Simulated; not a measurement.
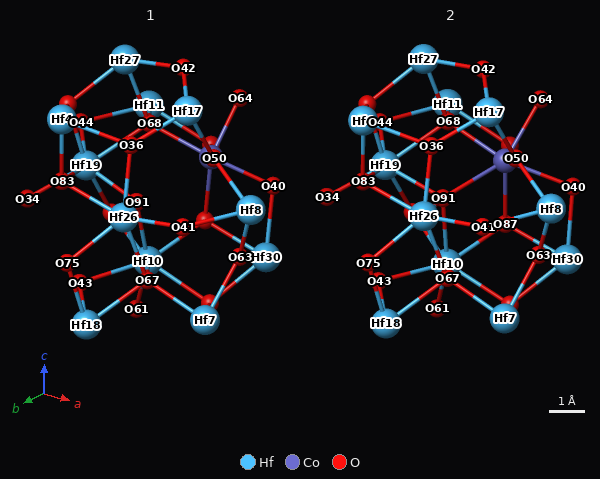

Two geometries of a defect cell of composition Hf31CoO64, drawn at one scale. One is the start of a relaxation, the other its converged end. A ball-and-stick model of the atoms within 4.2 Å of the atom that moves most (axes of the cell of the calculation (origin shifted)), seen from a free direction.

All numbers below come from DFT, PBEsol, PAW, plane waves. Set-up: plane-wave cutoff 420 eV; k-point mesh 1 × 1 × 1; mesh shifted by (0.25, 0.25, 0.25); collinear spin; atoms relaxed in a fixed cell; force threshold 0.03 eV/Å; at most 80 steps.

Question: Which geometry has the lower energy?

Answer: Structure 1 is the relaxed one. After 10 geometry steps the energy has fallen by 1.189 eV per cell of the calculation. Largest force component: 1.5 eV/Å at the start, 0.025 eV/Å at the end. The atom that moves furthest is an O atom (0.22 Å along [−1 1 −1]). By element the largest moves are O 0.22 Å, Co 0.20 Å, Hf 0.10 Å. The lattice vectors keep their values. Near-neighbour distances that change, for instance: Co–O 2.221 → 2.633 Å, Co–O 2.006 → 1.831 Å, Co–O 2.090 → 1.937 Å, Hf–O 2.241 → 2.120 Å. Bond angles that change, for instance: O–Co–O 161.7° → 171.3°, O–Co–O 81.2° → 89.1°, O–Co–O 111.6° → 104.0°.

Run time: the PBEsol relaxation behind this (96 atoms in its input) needed 16 s of wall time on one NVIDIA GB200 GPU, with 8 threads of Arm Neoverse V2. The command was `dft run in.yaml --threads 8 --pin off --max-ram 118750MiB --runs-dir r --events-out ev --progress --plain --backend cuda --devices 0, --max-vram 170GiB`. The host was shared, and the program was a development build.
